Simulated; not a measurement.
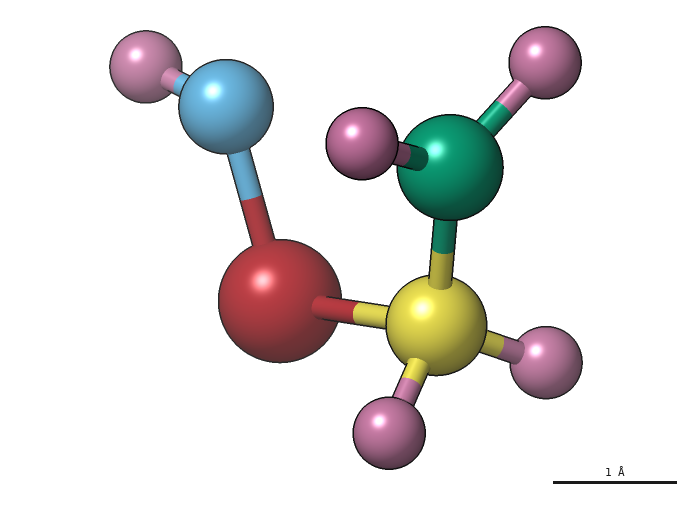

Ball-and-stick drawing of a structure. Colours: boron teal, carbon yellow, silicon red, oxygen blue, hydrogen pink.

**Count the atoms of each element.**

CH₅BOSi, 9 atoms: 1 carbon, 5 hydrogen, 1 boron, 1 oxygen and 1 silicon.

**Count the bonded pairs by element.**

2 B–H, 2 C–H, 1 C–B, 1 C–Si, 1 O–Si, 1 O–H. Sticks follow a distance rule.

More results for the same structure follow; atom numbers are the same in all pictures, views and colours differ. The computed structure is the end point of a PBE0-D4/def2-TZVP optimisation. No frequency run is at hand to confirm it as a minimum.

Dipole moment

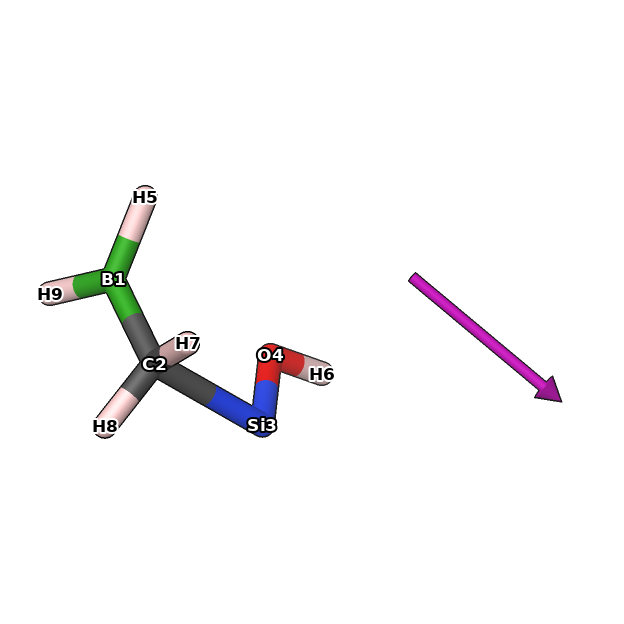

The arrow beside the molecule shows the direction of the dipole moment, from the negative to the positive end (its length means nothing). No frequency run is at hand to confirm it as a minimum. Properties computed with RKS PBE0-D4/def2-TZVP.

**Estimate the dipole moment.**

1.54 D; it points from the side of H5, H9 to the side of H6 (the outermost atoms at the two ends).

Electronic properties

No frequency run is at hand to confirm it as a minimum. Level of theory: RKS PBE0-D4/def2-TZVPP.

Computed properties:

- HOMO energy (Kohn–Sham orbital): −6.43 eV
- LUMO energy (Kohn–Sham orbital): −1.80 eV
- HOMO–LUMO gap: 4.63 eV
- dispersion correction: −14.3 kJ/mol

Charges

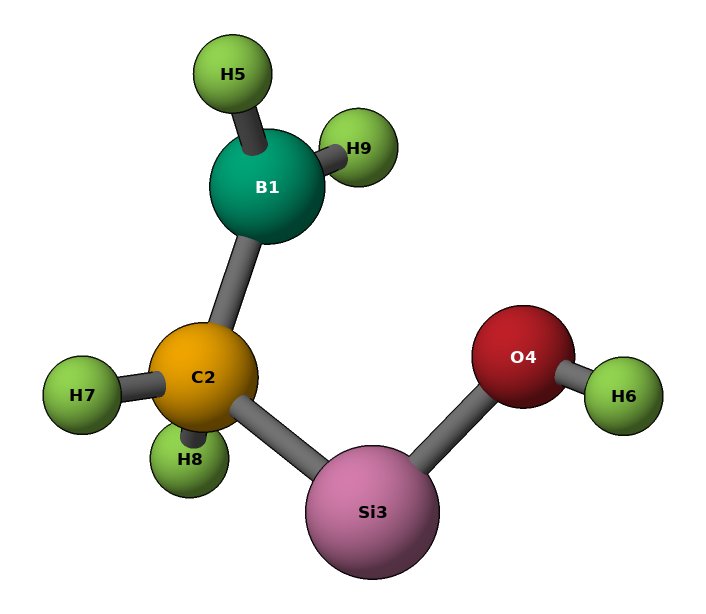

The questions are on Mulliken charges. No frequency run is at hand to confirm it as a minimum. Properties computed with RKS PBE0-D4/def2-TZVP.

**Which atom carries the highest charge (most positive or least negative)?**

H6 (0.32 e).

**And the lowest?**

O4 (−0.46 e).

Give the Mulliken charges atom by atom.

| atom | value (e) |
| --- | --- |
| B1 | −0.08 |
| C2 | −0.35 |
| Si3 | 0.28 |
| O4 | −0.46 |
| H5 | 0.00 |
| H6 | 0.32 |
| H7 | 0.14 |
| H8 | 0.14 |
| H9 | 0.00 |

Mulliken values depend strongly on the basis set and can even reverse the polarity of a bond.

Wall times with 9 atoms in the input: PBE0-D4/def2-TZVPP, 2.9 s; PBE0-D4/def2-TZVP, 24 s. They ran on 2 threads of Arm Neoverse V2. Launch command: `dft run in.yaml --threads 2 --pin off --events-out ev --progress --plain --max-ram 4352MiB`. This isn't a like-for-like benchmark. The hosts were shared, so the times are rough. The program was a development build.
